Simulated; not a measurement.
# Simulated scanning tunnelling microscopy of Ir(533)

Constant-current images of Ir(533), simulated with LDA, 22 × 8 k-points in the plane, at a sample bias of −1 V and +1 V. Heights count from the topmost atom.

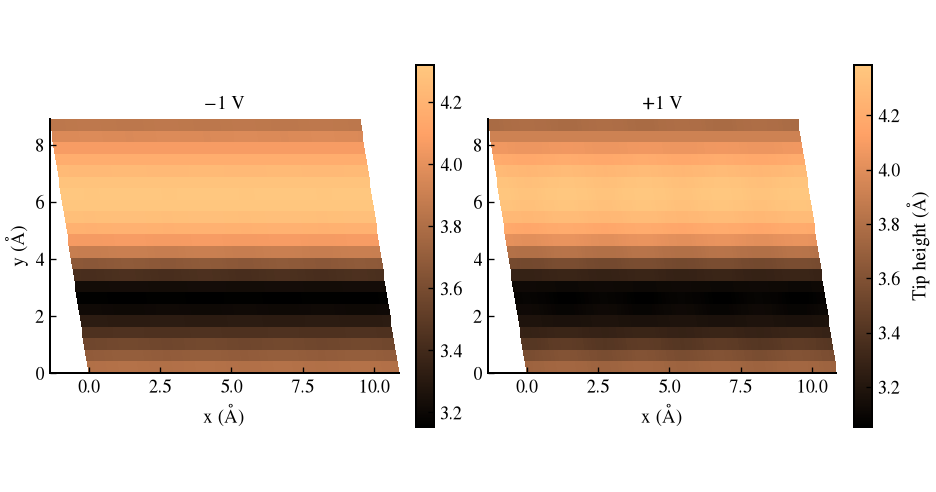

At −1 V, where electrons tunnel out of filled states of the sample, the tip stands highest along rows of Ir atoms, the edges of this face's steps, and its height varies by 1.16 Å. At +1 V, where electrons tunnel into empty states of the sample, the tip stands highest along rows of Ir atoms, the edges of this face's steps, and its height varies by 1.33 Å. Both polarities show the maximum at the same kind of site. The images rest on the density of states at the tip's centre (Tersoff–Hamann), without a real tip's shape or forces.

Run time: 12 min on 4 threads of Arm Neoverse N1, shared host (SCF and DOS, LDA, Ir, 11 atoms, k-mesh 22×8×1, cutoff 420 eV).
